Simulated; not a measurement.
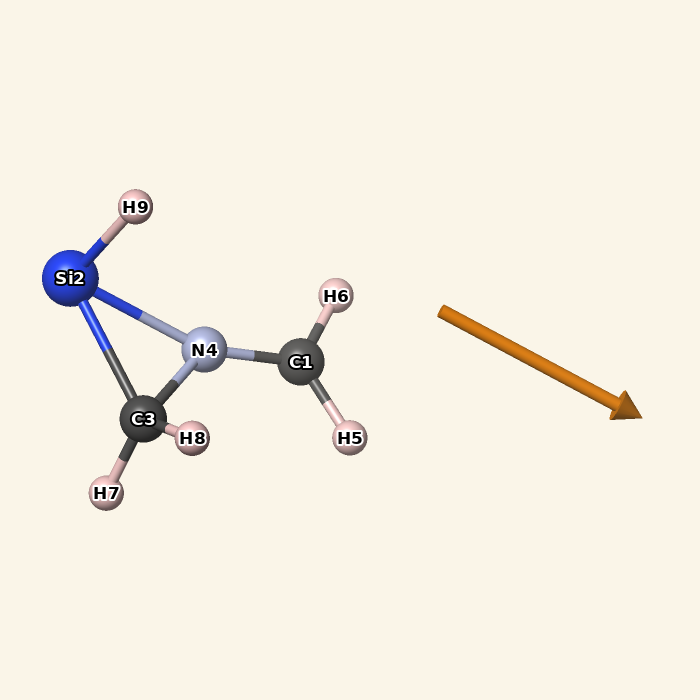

The arrow beside the molecule shows the direction of the dipole moment, from the negative to the positive end (its length means nothing). The computed structure is the end point of a PBE0-D4/def2-TZVP optimisation. No frequency run is at hand to confirm it as a minimum. Method: RKS PBE0-D4/def2-TZVP.

**How large is the dipole moment?**

3.74 D; it points from the side of Si2, H9 to the side of H5 (the outermost atoms at the two ends).

Run time: the PBE0-D4/def2-TZVP run behind this (9 atoms in its input) took 45 s on 2 threads of Arm Neoverse V2. The host was shared, and the program was a development build.
